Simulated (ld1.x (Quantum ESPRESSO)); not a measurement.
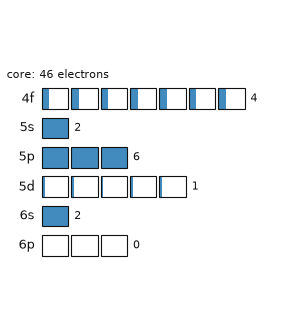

Fig. 1: The valence shells of the reference configuration: a box for each of the 2l + 1 orbitals, shaded by the share of the shell that is filled, with the electron count at the right.

**Run report: Pm, pseudopotential generation**

- system: promethium (Pm, Z = 61), core [Kr] 4d10, reference valence 4f4 5s2 5p6 5d1 6s2 6p0, valence charge 15.
- method: RRKJ potential, LDA (PZ), scalar-relativistic, made with ld1.x (Quantum ESPRESSO) 7.5

### What the run reported

```tsv
quantity	value
outcome	ended with an error
hardware	1 CPU thread, shared host
wall time	1.1 s
```

### Diagnosis

The generator stopped with the message “run_pseudo: Errors in PS-KS equation”. In words: the pseudo-atom solver did not find the valence states with the expected number of nodes, which is the usual sign of a ghost state.

### The input
```
 &input
   title='Pm', zed=61., rel=1, dft='PZ', iswitch=3,
   config='[Xe] 4f4 5d1 6s2 6p0',
   nld=4, rlderiv=4.10, eminld=-5.0, emaxld=5.0, deld=0.02
 /
 &inputp
   pseudotype=2, tm=.false., lloc=1,
   nlcc=.true., rcore=0.45,
   file_pseudopw='Pm.UPF', file_wfcaegen='ae.wfc', file_wfcncgen='nc.wfc', file_beta='beta', file_chi='chi'
 /
4
5S  1  0   2.00   0.00  2.20  2.20  0.0
5D  3  2   1.00   0.00  3.80  3.80  0.0
4F  4  3   4.00   0.00  0.80  0.80  0.0
5P  2  1   6.00   0.00  2.45  2.45  0.0
 &test
   configts(1)='4f4 5s2 5p6 5d1 6s2 6p0'
 /
```

Command:
```bash
ld1.x < Pm.in > Pm.out
```

### The program's output
```
     Program LD1 v.7.5
     --------------------------- All-electron run ----------------------------

     Pm
     scalar relativistic calculation

     atomic number is 61.00
     dft =PZ   lsd =0 sic =0 latt =0  beta=0.20 tr2=1.0E-14
     Exchange-correlation= PZ
                           (   1   1   0   0   0   0   0)
     mesh =1259 r(mesh) = 100.89962 a.u. xmin = -7.00 dx = 0.01250
     1 Ry =  13.60569312 eV, c = 137.03599908

     n l     nl                  e(Ry)          e(Ha)          e(eV)
     1 0     1S 1( 2.00)     -3306.4303     -1653.2151    -44986.2759
     2 0     2S 1( 2.00)      -538.0758      -269.0379     -7320.8941
     2 1     2P 1( 6.00)      -480.7816      -240.3908     -6541.3663
     3 0     3S 1( 2.00)      -117.7420       -58.8710     -1601.9615
     3 1     3P 1( 6.00)       -99.7519       -49.8759     -1357.1935
     4 0     4S 1( 2.00)       -23.7804       -11.8902      -323.5488
     4 1     4P 1( 6.00)       -17.8615        -8.9308      -243.0182
     3 2     3D 1(10.00)       -75.0318       -37.5159     -1020.8595
     5 0     5S 1( 2.00)        -3.3322        -1.6661       -45.3365
     5 1     5P 1( 6.00)        -1.8689        -0.9345       -25.4278
     4 2     4D 1(10.00)        -9.4963        -4.7481      -129.2033
     4 3     4F 1( 4.00)        -0.5654        -0.2827        -7.6921
     5 2     5D 1( 1.00)        -0.2191        -0.1096        -2.9816
     6 0     6S 1( 2.00)        -0.2997        -0.1499        -4.0779
     6 1     6P 1( 0.00)        -0.1031        -0.0515        -1.4022

     final scf error:  1.9E-15 reached in  33 iterations

     Etot =  -20026.852276 Ry,  -10013.426138 Ha, -272479.206291 eV

     Ekin =   21357.063825 Ry,   10678.531912 Ha,  290577.656410 eV
     Encl =  -48684.264066 Ry,  -24342.132033 Ha, -662383.156806 eV
     Eh   =    7742.780577 Ry,    3871.390288 Ha,  105345.896444 eV
     Exc  =    -442.432611 Ry,    -221.216306 Ha,   -6019.602339 eV

     normalization and overlap integrals

     s(1S/1S) =  1.000000  <r> =   0.0232  <r2> =    0.0007  r(max) =   0.0148
     s(2S/2S) =  1.000000  <r> =   0.0990  <r2> =    0.0116  r(max) =   0.0843
     s(2P/2P) =  1.000000  <r> =   0.0871  <r2> =    0.0093  r(max) =   0.0673
     s(3S/3S) =  1.000000  <r> =   0.2609  <r2> =    0.0777  r(max) =   0.2379
     s(3P/3P) =  1.000000  <r> =   0.2590  <r2> =    0.0778  r(max) =   0.2350
     s(4S/4S) =  1.000000  <r> =   0.5923  <r2> =    0.3960  r(max) =   0.5497
     s(4P/4P) =  1.000000  <r> =   0.6267  <r2> =    0.4468  r(max) =   0.5779
     s(3D/3D) =  1.000000  <r> =   0.2364  <r2> =    0.0658  r(max) =   0.1924
     s(5S/5S) =  1.000000  <r> =   1.4151  <r2> =    2.2527  r(max) =   1.2701
     s(5P/5P) =  1.000000  <r> =   1.6512  <r2> =    3.0977  r(max) =   1.4393
     s(4D/4D) =  1.000000  <r> =   0.6852  <r2> =    0.5446  r(max) =   0.6000
     s(4F/4F) =  1.000000  <r> =   0.9586  <r2> =    1.2123  r(max) =   0.6229
     s(5D/5D) =  1.000000  <r> =   2.8602  <r2> =    9.9884  r(max) =   2.0681
     s(6S/6S) =  1.000000  <r> =   4.1112  <r2> =   19.1793  r(max) =   3.4960
     s(6P/6P) =  1.000000  <r> =   5.6667  <r2> =   36.8532  r(max) =   4.7191

     ------------------------ End of All-electron run ------------------------

     --------------------- Generating NC pseudopotential ---------------------

      Generating local pot.: lloc=1, matching radius rcloc =   2.4500

      Computing core charge for nlcc:

       r > 0.45 : true rho core
       r < 0.45 : rho core = a sin(br)/r    a=  74.31  b=   3.84

      Integrated core pseudo-charge :  24.08

      Wfc   5S  rcut= 2.201  Estimated cut-off energy=       27.79 Ry
      This function has    0 nodes for 0 < r <    2.201

      Wfc   5D  rcut= 3.816  Estimated cut-off energy=       16.16 Ry
      This function has    0 nodes for 0 < r <    3.816

      Wfc   4F  rcut= 0.810  Estimated cut-off energy=      446.87 Ry
      This function has    0 nodes for 0 < r <    0.810

     ------------------- End of pseudopotential generation -------------------

     --------------------------- All-electron run ----------------------------

     Pm
     scalar relativistic calculation

     atomic number is 61.00
     dft =PZ   lsd =0 sic =0 latt =0  beta=0.20 tr2=1.0E-14
     Exchange-correlation= PZ
                           (   1   1   0   0   0   0   0)
     mesh =1259 r(mesh) = 100.89962 a.u. xmin = -7.00 dx = 0.01250
     1 Ry =  13.60569312 eV, c = 137.03599908

     n l     nl                  e(Ry)          e(Ha)          e(eV)
     1 0     1S 1( 2.00)     -3306.4303     -1653.2151    -44986.2759
     2 0     2S 1( 2.00)      -538.0758      -269.0379     -7320.8941
     2 1     2P 1( 6.00)      -480.7816      -240.3908     -6541.3663
     3 0     3S 1( 2.00)      -117.7420       -58.8710     -1601.9615
     3 1     3P 1( 6.00)       -99.7519       -49.8759     -1357.1935
     4 0     4S 1( 2.00)       -23.7804       -11.8902      -323.5488
     4 1     4P 1( 6.00)       -17.8615        -8.9308      -243.0182
     3 2     3D 1(10.00)       -75.0318       -37.5159     -1020.8595
     5 0     5S 1( 2.00)        -3.3322        -1.6661       -45.3365
     5 1     5P 1( 6.00)        -1.8689        -0.9345       -25.4278
     4 2     4D 1(10.00)        -9.4963        -4.7481      -129.2033
     4 3     4F 1( 4.00)        -0.5654        -0.2827        -7.6921
     5 2     5D 1( 1.00)        -0.2191        -0.1096        -2.9816
     6 0     6S 1( 2.00)        -0.2997        -0.1499        -4.0779
     6 1     6P 1( 0.00)        -0.1031        -0.0515        -1.4022

     final scf error:  1.9E-15 reached in  33 iterations

     Etot =  -20026.852276 Ry,  -10013.426138 Ha, -272479.206291 eV

     Ekin =   21357.063825 Ry,   10678.531912 Ha,  290577.656410 eV
     Encl =  -48684.264066 Ry,  -24342.132033 Ha, -662383.156806 eV
     Eh   =    7742.780577 Ry,    3871.390288 Ha,  105345.896444 eV
     Exc  =    -442.432611 Ry,    -221.216306 Ha,   -6019.602339 eV

     normalization and overlap integrals

     s(1S/1S) =  1.000000  <r> =   0.0232  <r2> =    0.0007  r(max) =   0.0148
     s(2S/2S) =  1.000000  <r> =   0.0990  <r2> =    0.0116  r(max) =   0.0843
     s(2P/2P) =  1.000000  <r> =   0.0871  <r2> =    0.0093  r(max) =   0.0673
     s(3S/3S) =  1.000000  <r> =   0.2609  <r2> =    0.0777  r(max) =   0.2379
     s(3P/3P) =  1.000000  <r> =   0.2590  <r2> =    0.0778  r(max) =   0.2350
     s(4S/4S) =  1.000000  <r> =   0.5923  <r2> =    0.3960  r(max) =   0.5497
     s(4P/4P) =  1.000000  <r> =   0.6267  <r2> =    0.4468  r(max) =   0.5779
     s(3D/3D) =  1.000000  <r> =   0.2364  <r2> =    0.0658  r(max) =   0.1924
     s(5S/5S) =  1.000000  <r> =   1.4151  <r2> =    2.2527  r(max) =   1.2701
     s(5P/5P) =  1.000000  <r> =   1.6512  <r2> =    3.0977  r(max) =   1.4393
     s(4D/4D) =  1.000000  <r> =   0.6852  <r2> =    0.5446  r(max) =   0.6000
     s(4F/4F) =  1.000000  <r> =   0.9586  <r2> =    1.2123  r(max) =   0.6229
     s(5D/5D) =  1.000000  <r> =   2.8602  <r2> =    9.9884  r(max) =   2.0681
     s(6S/6S) =  1.000000  <r> =   4.1112  <r2> =   19.1793  r(max) =   3.4960
     s(6P/6P) =  1.000000  <r> =   5.6667  <r2> =   36.8532  r(max) =   4.7191

     ------------------------ End of All-electron run ------------------------

     Computing logarithmic derivative in   4.08735
     Message from routine compute phi:
     negative determinant

      ld=  -0.187895 f2ae  0.080371 faenor  0.581347

       Warning: n=4, l=3 expected 0 nodes, found 1
       Setting wfc to zero for this iteration
       (This warning will only be printed once per wavefunction)

       Warning: n=1, l=0 expected 0 nodes, found 1
       Setting wfc to zero for this iteration
       (This warning will only be printed once per wavefunction)

       Warning: n=2, l=1 expected 0 nodes, found 1
       Setting wfc to zero for this iteration
       (This warning will only be printed once per wavefunction)

       Warning: n=3, l=2 expected 0 nodes, found 1
       Setting wfc to zero for this iteration
       (This warning will only be printed once per wavefunction)

       Warning: n=2, l=0 expected 1 nodes, found 0
       Setting wfc to zero for this iteration
       (This warning will only be printed once per wavefunction)

 %%%%%%%%%%%%%%%%%%%%%%%%%%%%%%%%%%%%%%%%%%%%%%%%%%%%%%%%%%%%%%%%%%%%%%%%%%%%%%
     Error in routine run_pseudo (1):
     Errors in PS-KS equation
 %%%%%%%%%%%%%%%%%%%%%%%%%%%%%%%%%%%%%%%%%%%%%%%%%%%%%%%%%%%%%%%%%%%%%%%%%%%%%%

     stopping ...
```

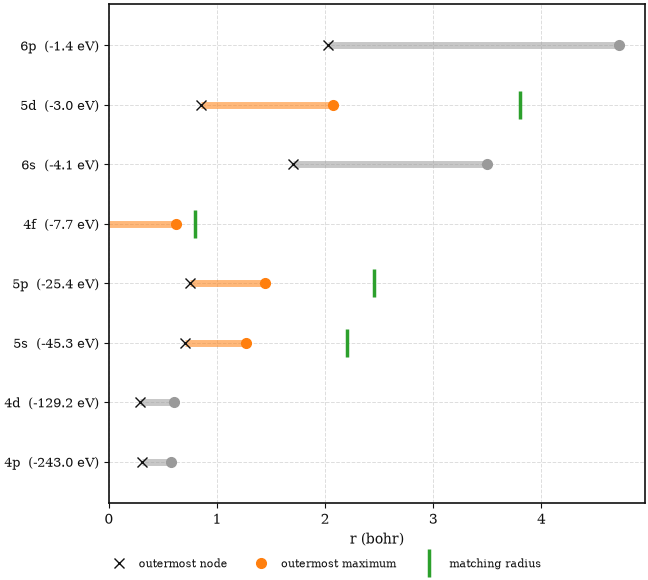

Fig. 2: Outer shells of the all-electron reference atom: each bar runs from the outermost node (or the nucleus) to the outermost maximum of u(r); the tick is the radius chosen for the pseudo-wave. Shells without a tick have no pseudo-wave of their own. Levels, nodes and maxima are from ld1.x, scalar-relativistic.

- Radii against the shells: 5s: 2.20 bohr, outside the maximum; 5p: 2.45 bohr, outside the maximum; 4f: 0.80 bohr, outside the maximum; 5d: 3.80 bohr, outside the maximum.
